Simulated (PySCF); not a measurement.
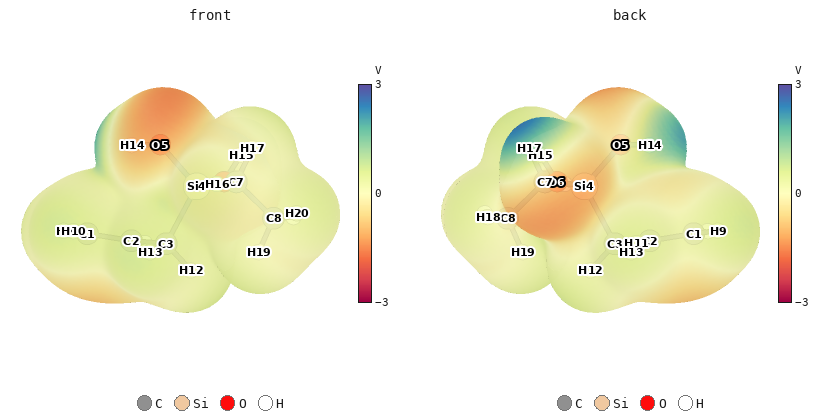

Figure 1: C5H12O2Si (SMILES C=CC[Si](O)(O)CC). The electrostatic potential painted on the density surface at 0.002 e/bohr³, seen from the front and from behind; the colour scale runs from red (negative) to blue (positive).

Geometry: GFN2-xTB.

Method: PBE0/pcSseg-1, SCF density, gas phase, non-relativistic (PySCF 2.14.0).

```yaml
atoms:
  - { symbol: C, position_ang: [-2.3282, 0.6754, -2.2735] }
  - { symbol: C, position_ang: [-2.0939, 0.0038, -1.1591] }
  - { symbol: C, position_ang: [-1.1781, 0.4535, -0.0777] }
  - { symbol: Si, position_ang: [0.5100, -0.4215, -0.2670] }
  - { symbol: O, position_ang: [1.1267, -0.2055, -1.7666] }
  - { symbol: O, position_ang: [0.1512, -1.9920, 0.0177] }
  - { symbol: C, position_ang: [1.8700, 0.2313, 0.8883] }
  - { symbol: C, position_ang: [1.5045, 0.1345, 2.3662] }
  - { symbol: H, position_ang: [-2.9774, 0.2982, -3.0454] }
  - { symbol: H, position_ang: [-1.8916, 1.6457, -2.4492] }
  - { symbol: H, position_ang: [-2.5399, -0.9697, -1.0090] }
  - { symbol: H, position_ang: [-1.6094, 0.2172, 0.8925] }
  - { symbol: H, position_ang: [-1.0351, 1.5322, -0.1330] }
  - { symbol: H, position_ang: [0.5472, -0.1871, -2.5248] }
  - { symbol: H, position_ang: [0.8194, -2.6677, -0.0690] }
  - { symbol: H, position_ang: [2.1034, 1.2669, 0.6459] }
  - { symbol: H, position_ang: [2.7854, -0.3342, 0.7091] }
  - { symbol: H, position_ang: [1.2573, -0.8901, 2.6338] }
  - { symbol: H, position_ang: [0.6413, 0.7575, 2.5871] }
  - { symbol: H, position_ang: [2.3321, 0.4622, 2.9931] }
```

Question: Describe the electrostatic potential map.

Answer: The most negative region (about −1.5 V, or −35 kcal/mol for a unit charge) lies over O5, the most positive (about +2.3 V, or +53 kcal/mol for a unit charge) over H15. O5 is a likely acceptor of a hydrogen bond.

The PBE0/pcSseg-1 NMR shielding run behind this (20 atoms in its input) took 94 s (wall time) on one thread of AMD EPYC, with a peak memory of 0.92 GiB. The host was shared with other jobs, which can slow a run.
